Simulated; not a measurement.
# CH2AlFOSeSi: geometry optimisation

Aim: relax CH2AlFOSeSi at this level.

Method: RKS PBE0-D4/def2-SVPD; program: unnamed code.

### 1 The system as given

SMILES `O=[C]1[AlH][Se][SiH]1F`, 8 atoms, charge 0, spin multiplicity 1.

Atoms are counted from 1 here; the program's logs count them from 0.

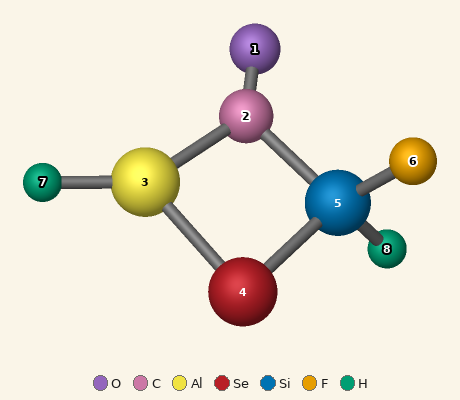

The starting geometry (oxygen purple, carbon pink, aluminium yellow, selenium red, silicon blue, fluorine amber, hydrogen teal); atoms are numbered from 1 in the order of the file.

Coordinates:

```xyz
8

O    -0.40688   -1.02305    2.04157
C    -0.04359   -0.57441    0.97649
Al    1.68453   -0.60538   -0.17005
Se    0.64577    0.75456   -1.79580
Si   -1.08643    0.56548   -0.29211
F    -1.49628    2.03176    0.36624
H     3.14713   -1.23565   -0.27924
H    -2.35214    0.02969   -0.90280
```

### 2 Relaxation

input.yaml

```yaml
crystal:
  periodic: [false, false, false]
  atoms:
    - { symbol: O, position_ang: [-0.406882, -1.023049, 2.041572] }
    - { symbol: C, position_ang: [-0.043589, -0.574411, 0.976488] }
    - { symbol: Al, position_ang: [1.684529, -0.605384, -0.170047] }
    - { symbol: Se, position_ang: [0.645765, 0.754556, -1.795798] }
    - { symbol: Si, position_ang: [-1.08643, 0.565484, -0.292114] }
    - { symbol: F, position_ang: [-1.496281, 2.03176, 0.366239] }
    - { symbol: H, position_ang: [3.147131, -1.235647, -0.279236] }
    - { symbol: H, position_ang: [-2.352143, 0.029692, -0.902804] }
basis:
  gaussian: { orbitals: def2-SVPD }
hamiltonian:
  xc: pbe0
  dispersion: d4
output:
  forces: true
relax:
  f_tol: 0.003
  max_steps: 120
```

Run with:

```
$ dft run input.yaml --threads 1 --pin off --max-ram 2560MiB --backend cpu --events-out ev --progress --plain --runs-dir out
```

Log:

```text
Warning: RAYON_NUM_THREADS=1 ignored (pool sized by the plan → 1); use --threads N
The last accepted step is kept in <dir> (removed where the run ends without a failure and the disk answers)
Engine: dft, aarch64-unknown-linux-gnu
Functional definition: PBE0
  parameter a = 0.25
  parameter kappa = 0.804
  parameter beta = 0.06672455060314922
  exchange = (1 - a)*pbe_x(kappa = kappa, mu = beta*pi^2/3) + a*exact_x
  correlation = pbe_c(beta = beta)
1717 factors; integrals over basis functions are off by at most 4.3e-4 eV
mean field evaluation 1: about -85618.1700 eV, gradient 5.2e1 eV
mean field evaluation 2: about -85594.7926 eV, gradient 1.2e2 eV
mean field evaluation 4: about -85623.2958 eV, gradient 9.4e0 eV
mean field evaluation 8: about -85623.4625 eV, gradient 2.3e-1 eV
mean field evaluation 16: about -85623.4626 eV, gradient 6.7e-5 eV
mean field -85623.46261570 eV, -3146.6042134594 hartree, gradient 6.7e-5 eV, S^2 0.000000; 0 other end points of the search recorded, 0 dependent functions left out
the calculation of the forces begins
reference -85623.46266519 eV, -3146.6042152782 hartree; 43, 43 occupied and 128, 128 virtual orbitals, 1717 factors
relax step   1: F+E_penalty+E_count = -85623.68977589 eV  Δ(F+E_penalty+E_count) = +0.000e0 eV  max|allowed force component| = 9.979e-1 eV/Å  Δτ_max = 0.0000 Å  (30 SCF iters, accepted)
these checks for a lower state are left out or cut short: starts, cluster_reference, orbital_swaps, neighbouring_geometries, increment
1717 factors; integrals over basis functions are off by at most 4.1e-4 eV
mean field -85623.48531955 eV, -3146.6050478107 hartree, gradient 2.2e-5 eV, S^2 0.000000; 0 other end points of the search recorded, 0 dependent functions left out
the calculation of the forces begins
reference -85623.48536885 eV, -3146.6050496224 hartree; 43, 43 occupied and 128, 128 virtual orbitals, 1717 factors
relax step   2: F+E_penalty+E_count = -85623.71384532 eV  Δ(F+E_penalty+E_count) = -2.407e-2 eV  max|allowed force component| = 3.147e-1 eV/Å  Δτ_max = 0.0298 Å  (34 SCF iters, accepted)
these checks for a lower state are left out or cut short: starts, cluster_reference, orbital_swaps, neighbouring_geometries, increment
1717 factors; integrals over basis functions are off by at most 4.1e-4 eV
mean field evaluation 32: about -85623.4875 eV, gradient 1.8e-5 eV
mean field -85623.48746786 eV, -3146.6051267596 hartree, gradient 1.8e-5 eV, S^2 0.000000; 0 other end points of the search recorded, 0 dependent functions left out
the calculation of the forces begins
reference -85623.48751716 eV, -3146.6051285714 hartree; 43, 43 occupied and 128, 128 virtual orbitals, 1717 factors
relax step   3: F+E_penalty+E_count = -85623.71624811 eV  Δ(F+E_penalty+E_count) = -2.403e-3 eV  max|allowed force component| = 1.765e-1 eV/Å  Δτ_max = 0.0220 Å  (34 SCF iters, accepted)
these checks for a lower state are left out or cut short: starts, cluster_reference, orbital_swaps, neighbouring_geometries, increment
1717 factors; integrals over basis functions are off by at most 4.1e-4 eV
mean field -85623.48883962 eV, -3146.6051771706 hartree, gradient 1.8e-5 eV, S^2 0.000000; 0 other end points of the search recorded, 0 dependent functions left out
the calculation of the forces begins
reference -85623.48888889 eV, -3146.6051789816 hartree; 43, 43 occupied and 128, 128 virtual orbitals, 1717 factors
relax step   4: F+E_penalty+E_count = -85623.71763505 eV  Δ(F+E_penalty+E_count) = -1.387e-3 eV  max|allowed force component| = 6.017e-2 eV/Å  Δτ_max = 0.0087 Å  (35 SCF iters, accepted)
these checks for a lower state are left out or cut short: starts, cluster_reference, orbital_swaps, neighbouring_geometries, increment
1717 factors; integrals over basis functions are off by at most 4.2e-4 eV
mean field -85623.48866029 eV, -3146.6051705804 hartree, gradient 1.8e-5 eV, S^2 0.000000; 0 other end points of the search recorded, 0 dependent functions left out
the calculation of the forces begins
reference -85623.48870957 eV, -3146.6051723917 hartree; 43, 43 occupied and 128, 128 virtual orbitals, 1717 factors
relax step   5: F+E_penalty+E_count = -85623.71743061 eV  Δ(F+E_penalty+E_count) = +2.044e-4 eV  max|allowed force component| = 1.286e-1 eV/Å  Δτ_max = 0.0178 Å  (34 SCF iters, rejected (line search))
these checks for a lower state are left out or cut short: starts, cluster_reference, orbital_swaps, neighbouring_geometries, increment
1717 factors; integrals over basis functions are off by at most 4.2e-4 eV
mean field -85623.48914143 eV, -3146.6051882622 hartree, gradient 1.8e-5 eV, S^2 0.000000; 0 other end points of the search recorded, 0 dependent functions left out
the calculation of the forces begins
reference -85623.48919071 eV, -3146.6051900730 hartree; 43, 43 occupied and 128, 128 virtual orbitals, 1717 factors
relax step   6: F+E_penalty+E_count = -85623.71793307 eV  Δ(F+E_penalty+E_count) = -2.980e-4 eV  max|allowed force component| = 1.794e-2 eV/Å  Δτ_max = 0.0086 Å  (35 SCF iters, accepted)
these checks for a lower state are left out or cut short: starts, cluster_reference, orbital_swaps, neighbouring_geometries, increment
1717 factors; integrals over basis functions are off by at most 4.2e-4 eV
mean field -85623.48940739 eV, -3146.6051980361 hartree, gradient 1.9e-5 eV, S^2 0.000000; 0 other end points of the search recorded, 0 dependent functions left out
the calculation of the forces begins
reference -85623.48945666 eV, -3146.6051998465 hartree; 43, 43 occupied and 128, 128 virtual orbitals, 1717 factors
relax step   7: F+E_penalty+E_count = -85623.71824754 eV  Δ(F+E_penalty+E_count) = -3.145e-4 eV  max|allowed force component| = 3.818e-2 eV/Å  Δτ_max = 0.0214 Å  (33 SCF iters, accepted)
these checks for a lower state are left out or cut short: starts, cluster_reference, orbital_swaps, neighbouring_geometries, increment
1717 factors; integrals over basis functions are off by at most 4.3e-4 eV
mean field evaluation 64: about -85623.4899 eV, gradient 4.9e-5 eV
mean field -85623.48993043 eV, -3146.6052172575 hartree, gradient 2.2e-5 eV, S^2 0.000000; 0 other end points of the search recorded, 0 dependent functions left out
the calculation of the forces begins
reference -85623.48997970 eV, -3146.6052190679 hartree; 43, 43 occupied and 128, 128 virtual orbitals, 1717 factors
relax step   8: F+E_penalty+E_count = -85623.71879933 eV  Δ(F+E_penalty+E_count) = -5.518e-4 eV  max|allowed force component| = 3.148e-2 eV/Å  Δτ_max = 0.0353 Å  (34 SCF iters, accepted)
these checks for a lower state are left out or cut short: starts, cluster_reference, orbital_swaps, neighbouring_geometries, increment
1717 factors; integrals over basis functions are off by at most 4.4e-4 eV
mean field -85623.49018234 eV, -3146.6052265149 hartree, gradient 2.2e-5 eV, S^2 0.000000; 0 other end points of the search recorded, 0 dependent functions left out
the calculation of the forces begins
reference -85623.49023161 eV, -3146.6052283254 hartree; 43, 43 occupied and 128, 128 virtual orbitals, 1717 factors
relax step   9: F+E_penalty+E_count = -85623.71910406 eV  Δ(F+E_penalty+E_count) = -3.047e-4 eV  max|allowed force component| = 4.206e-2 eV/Å  Δτ_max = 0.0277 Å  (35 SCF iters, accepted)
these checks for a lower state are left out or cut short: starts, cluster_reference, orbital_swaps, neighbouring_geometries, increment
1717 factors; integrals over basis functions are off by at most 4.4e-4 eV
mean field -85623.49024602 eV, -3146.6052288549 hartree, gradient 1.9e-5 eV, S^2 0.000000; 0 other end points of the search recorded, 0 dependent functions left out
the calculation of the forces begins
reference -85623.49029529 eV, -3146.6052306656 hartree; 43, 43 occupied and 128, 128 virtual orbitals, 1717 factors
relax step  10: F+E_penalty+E_count = -85623.71921965 eV  Δ(F+E_penalty+E_count) = -1.156e-4 eV  max|allowed force component| = 3.636e-2 eV/Å  Δτ_max = 0.0132 Å  (35 SCF iters, accepted)
these checks for a lower state are left out or cut short: starts, cluster_reference, orbital_swaps, neighbouring_geometries, increment
1717 factors; integrals over basis functions are off by at most 4.4e-4 eV
mean field -85623.49025853 eV, -3146.6052293148 hartree, gradient 1.8e-5 eV, S^2 0.000000; 0 other end points of the search recorded, 0 dependent functions left out
the calculation of the forces begins
reference -85623.49030780 eV, -3146.6052311254 hartree; 43, 43 occupied and 128, 128 virtual orbitals, 1717 factors
relax step  11: F+E_penalty+E_count = -85623.71924609 eV  Δ(F+E_penalty+E_count) = -2.645e-5 eV  max|allowed force component| = 7.382e-3 eV/Å  Δτ_max = 0.0033 Å  (29 SCF iters, accepted)
these checks for a lower state are left out or cut short: starts, cluster_reference, orbital_swaps, neighbouring_geometries, increment
1717 factors; integrals over basis functions are off by at most 4.4e-4 eV
mean field -85623.49027003 eV, -3146.6052297375 hartree, gradient 6.2e-5 eV, S^2 0.000000; 0 other end points of the search recorded, 0 dependent functions left out
the calculation of the forces begins
reference -85623.49031931 eV, -3146.6052315482 hartree; 43, 43 occupied and 128, 128 virtual orbitals, 1717 factors
relax step  12: F+E_penalty+E_count = -85623.71925318 eV  Δ(F+E_penalty+E_count) = -7.083e-6 eV  max|allowed force component| = 3.683e-3 eV/Å  Δτ_max = 0.0026 Å  (24 SCF iters, accepted)
these checks for a lower state are left out or cut short: starts, cluster_reference, orbital_swaps, neighbouring_geometries, increment
1717 factors; integrals over basis functions are off by at most 4.4e-4 eV
mean field evaluation 96: about -85623.4903 eV, gradient 2.1e-5 eV
mean field -85623.49025582 eV, -3146.6052292152 hartree, gradient 2.1e-5 eV, S^2 0.000000; 0 other end points of the search recorded, 0 dependent functions left out
the calculation of the forces begins
reference -85623.49030509 eV, -3146.6052310259 hartree; 43, 43 occupied and 128, 128 virtual orbitals, 1717 factors
relax step  13: F+E_penalty+E_count = -85623.71924163 eV  Δ(F+E_penalty+E_count) = +1.155e-5 eV  max|allowed force component| = 5.402e-3 eV/Å  Δτ_max = 0.0025 Å  (29 SCF iters, rejected (line search))
these checks for a lower state are left out or cut short: starts, cluster_reference, orbital_swaps, neighbouring_geometries, increment
1717 factors; integrals over basis functions are off by at most 4.4e-4 eV
mean field -85623.49026990 eV, -3146.6052297326 hartree, gradient 5.5e-5 eV, S^2 0.000000; 0 other end points of the search recorded, 0 dependent functions left out
the calculation of the forces begins
reference -85623.49031917 eV, -3146.6052315433 hartree; 43, 43 occupied and 128, 128 virtual orbitals, 1717 factors
relax step  14: F+E_penalty+E_count = -85623.71925490 eV  Δ(F+E_penalty+E_count) = -1.726e-6 eV  max|allowed force component| = 1.608e-3 eV/Å  Δτ_max = 0.0007 Å  (24 SCF iters, accepted)
1717 factors; integrals over basis functions are off by at most 4.4e-4 eV
mean field -85623.49026990 eV, -3146.6052297326 hartree, gradient 5.5e-5 eV, S^2 0.000000; 1 other end points of the search recorded, 0 dependent functions left out
the calculation of the forces begins
reference -85623.49031917 eV, -3146.6052315433 hartree; 43, 43 occupied and 128, 128 virtual orbitals, 1717 factors
Total energy: -85623.71930417 eV, -3146.6136465869 hartree
Atom 0 at    -0.429647    -1.086909     1.974080 Å, force     0.000158     0.000032    -0.000278 eV/Å
Atom 1 at    -0.053193    -0.583944     0.951290 Å, force    -0.001110    -0.000252     0.001608 eV/Å
Atom 2 at     1.672654    -0.580516    -0.169398 Å, force    -0.000116     0.000304    -0.000239 eV/Å
Atom 3 at     0.592699     0.654764    -1.835527 Å, force     0.000130     0.000284    -0.001097 eV/Å
Atom 4 at    -1.084912     0.555727    -0.293511 Å, force     0.001135    -0.000123    -0.000677 eV/Å
Atom 5 at    -1.376946     2.026409     0.368278 Å, force    -0.000176    -0.000120     0.000452 eV/Å
Atom 6 at     3.156504    -1.128914    -0.202751 Å, force     0.000071    -0.000082     0.000029 eV/Å
Atom 7 at    -2.385058     0.086384    -0.848162 Å, force    -0.000091    -0.000043     0.000201 eV/Å
Dipole moment:     0.298617    -0.239258    -0.267095 e Å
```

Run time: 3.4 min. Hardware: 1 thread of Arm Neoverse V2, shared host; peak memory 0.55 GiB.

Energy and force along the way:

| step | energy from step 1 (eV) | largest force component (eV/Å) |
| --- | --- | --- |
| 1 | 0.0000 | 0.9979 |
| 2 | -0.0241 | 0.3147 |
| 3 | -0.0265 | 0.1765 |
| 4 | -0.0279 | 0.0602 |
| 5 | -0.0277 | 0.1286 |
| 6 | -0.0282 | 0.0179 |
| 7 | -0.0285 | 0.0382 |
| 8 | -0.0290 | 0.0315 |
| 9 | -0.0293 | 0.0421 |
| 10 | -0.0294 | 0.0364 |
| 11 | -0.0295 | 0.0074 |
| 12 | -0.0295 | 0.0037 |
| 13 | -0.0295 | 0.0054 |
| 14 | -0.0295 | 0.0016 |

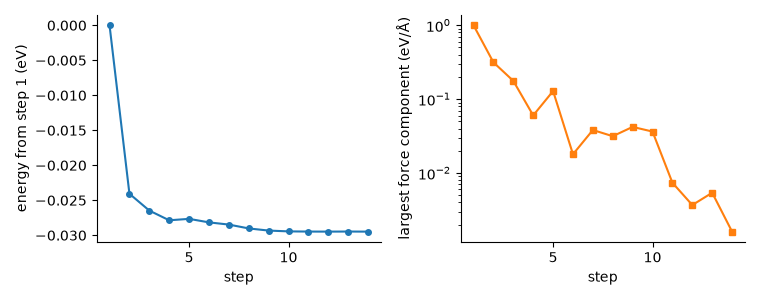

Energy and force, step by step.

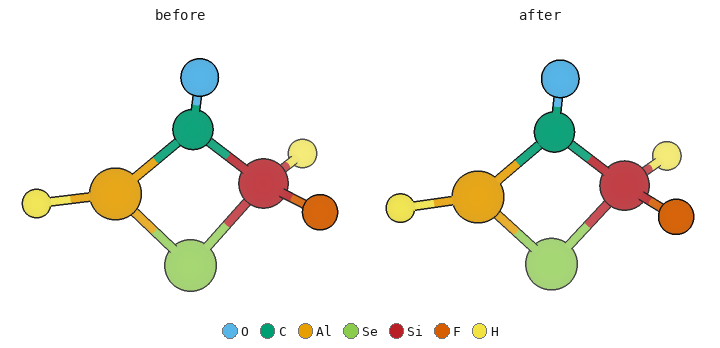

Before and after, at one scale.

Bonds that changed most:

| bond | before (Å) | after (Å) | change (Å) |
| --- | --- | --- | --- |
| Al3–Se4 | 2.360 | 2.338 | -0.022 |
| C2–Si5 | 1.999 | 1.978 | -0.021 |
| Se4–Si5 | 2.302 | 2.281 | -0.021 |
| Si5–F6 | 1.659 | 1.639 | -0.020 |
| C2–Al3 | 2.074 | 2.058 | -0.016 |
| Si5–H8 | 1.504 | 1.489 | -0.015 |
| Al3–H7 | 1.596 | 1.582 | -0.014 |
| O1–C2 | 1.211 | 1.200 | -0.011 |

### 3 Summary of results

| quantity | value |
| --- | --- |
| energy gained | 0.0295 eV |
| root mean square move | 0.089 Å |
| dipole moment | 2.24 D |

In words: Bond lengths: O1–C2 1.200 Å, C2–Al3 2.058 Å, C2–Si5 1.978 Å, Al3–Se4 2.338 Å, Al3–H7 1.582 Å, Se4–Si5 2.281 Å, Si5–F6 1.639 Å, Si5–H8 1.489 Å. Angles: O1–C2–Al3 136.7°, O1–C2–Si5 127.9°, Al3–C2–Si5 95.4°, C2–Al3–Se4 90.1°, C2–Al3–H7 142.9°, Se4–Al3–H7 127.0°, Al3–Se4–Si5 80.5°, C2–Si5–Se4 93.8°, C2–Si5–F6 110.8°, C2–Si5–H8 120.5°, Se4–Si5–F6 111.4°, Se4–Si5–H8 113.8°, F6–Si5–H8 106.1°. No frequencies were computed here.
